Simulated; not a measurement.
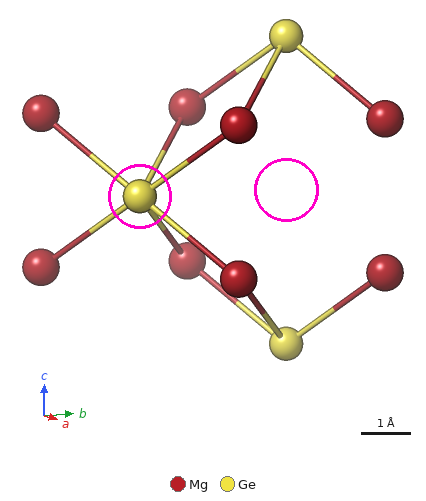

Perfect Mg2Ge. The picture is a ball-and-stick view of the atoms within 4.6 Å of one point, in a slice 4.2 Å thick across the line of sight, seen slightly off an axis.

Theory: DFT, PBEsol, PAW, plane waves. (plane-wave cutoff 420 eV; k-point mesh 1 × 1 × 1; mesh shifted by (0.25, 0.25, 0.25); collinear spin) Fermi-Dirac smearing of 0.01 eV. A uniform background neutralises the charged cell. The axes drawn are those of the host's conventional cell.

A germanium atom is replaced by carbon and an extra germanium atom is put between the host's atoms (an interstitial), the two sites 3.2 Å apart at the ringed places, in charge state −1. The supercell has 96 sites, and the atoms are relaxed at the host's cell.

How do the neighbours respond?

In the host the Ge atom has 8 Mg at 2.76 Å; the C atom ends with 7 Mg at 2.32 to 2.54 Å. The Ge atom starts at a place that has, in the undisturbed host, about 8 Mg at 2.75 to 2.76 Å, 6 Ge at 3.18 to 3.19 Å around it and ends with 8 Mg at 2.72 to 2.98 Å, 3 Ge at 2.93 to 3.26 Å. Of the host's atoms, a magnesium atom moves furthest from its site, by 0.60 Å. The C atom itself moves about 0.49 Å from where it was put, the exact value depending on how a shift of the host is counted. The Ge atom itself moves about 0.18 Å from where it was put, the exact value depending on how a shift of the host is counted. The cell's net moment is 0.98 μB.

The relaxed defect, seen from the same direction:

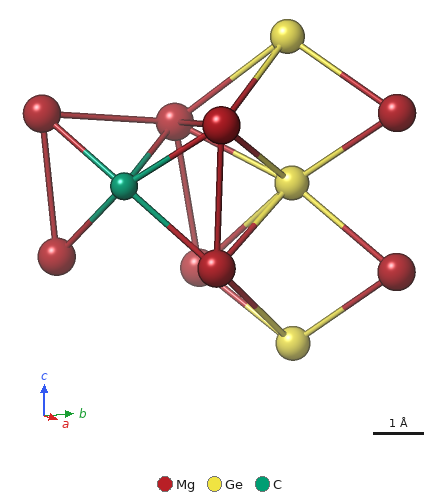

Limits of the set-up: the cell is charged, on a uniform background, and energies carry no finite-size correction.

The PBEsol relaxation behind this (97 atoms in its input) took 53 s of wall time on one NVIDIA GB300 GPU, with 8 threads of Arm Neoverse V2. The command was `dft run in.yaml --threads 8 --pin off --max-ram 118750MiB --runs-dir r --events-out ev --progress --plain --backend cuda --devices 0,`. The machine was shared, so the time is rough. The program was a development build.
